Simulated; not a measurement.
# Sr on Mo(100): the work function

The potential energy of an electron, averaged over planes parallel to the surface, for a clean slab of Mo(100) and one with Sr on its upper face (PBE). Zero is each slab's Fermi level.

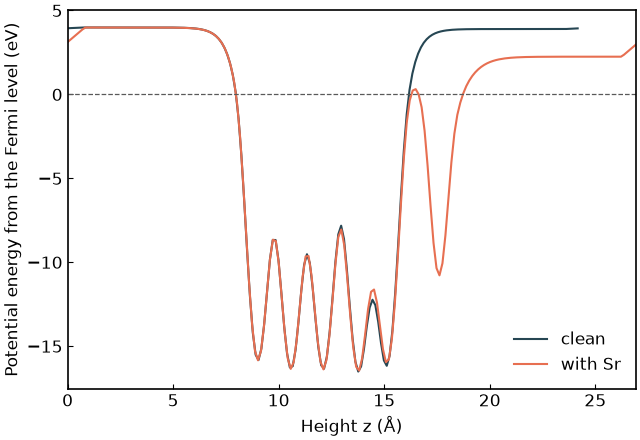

There is one Sr atom to 19.8 Å² of surface. Sr lowers the work function of the covered face from 3.90 to 2.25 eV; the bare lower face of the same slab stays at 3.99 eV. A drop means that the layer carries a dipole with its positive end outwards, of 0.18 e Å for each adsorbate. The slopes at the cell's edges are the counter-step of the dipole correction.

Values given without a source come from calculations.

Measured cost of the runs behind these results (PBE, cutoff 420 eV), all on 4 threads of Arm Neoverse V2, shared host:

| run | formula | atoms | k-mesh | wall time |
| --- | --- | --- | --- | --- |
| relaxation of atoms | Mo | 5 | 10×10×1 | 23 s |
| relaxation of atoms and DOS | SrMo10 | 22 | 5×5×1 | 4.6 min |
